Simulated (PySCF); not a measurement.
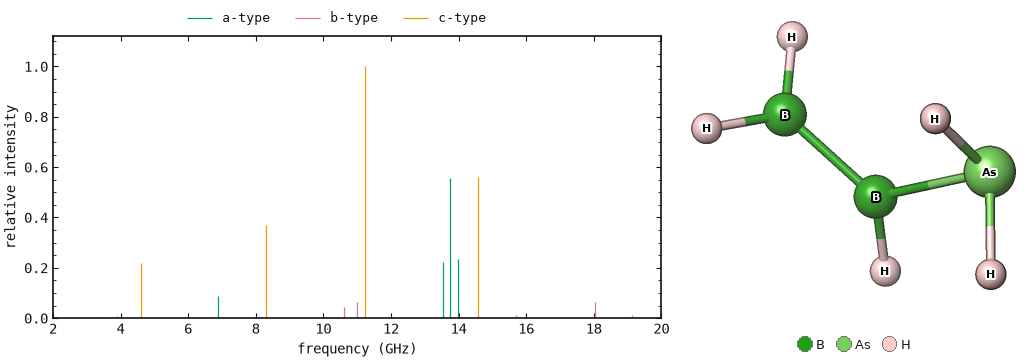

B₂AsH₅, SMILES BB[AsH2]. Simulated rotational absorption lines between 2 and 20 GHz at 2 K: rigid rotor with the equilibrium constants and dipole of one optimised conformer (PBE0-D3(BJ)/def2-SVP, PySCF 2.14.0), commonest isotopes; no centrifugal distortion, hyperfine structure, internal rotation or nuclear-spin weights; lines within 1 MHz of each other are summed. Lines of different type are drawn apart.

### What are the rotational constants, and what kind of rotor is it?

Rotational constants A, B, C = 28.32, 3.555, 3.324 GHz; Ray's κ = −0.98, a near-prolate asymmetric top.

### Assign the strongest lines, as J(Ka,Kc).

```
  GHz   upper   lower  type  relative intensity
11.23  1(1,0)  2(0,2)     c                1.00
14.57  6(0,6)  5(1,4)     c                0.56
13.76  2(0,2)  1(0,1)     a                0.56
 8.32  5(0,5)  4(1,3)     c                0.37
```

Known limits of this run: coarse grid, loose stop and no frequency check, small forces are noise and the end may be a saddle.

The PBE0-D3(BJ)/def2-SVP geometry optimisation behind this (8 atoms in its input) needed 18 s on one thread of Arm Neoverse V1, with a peak memory of 0.34 GiB. The host was shared, so the time is rough.
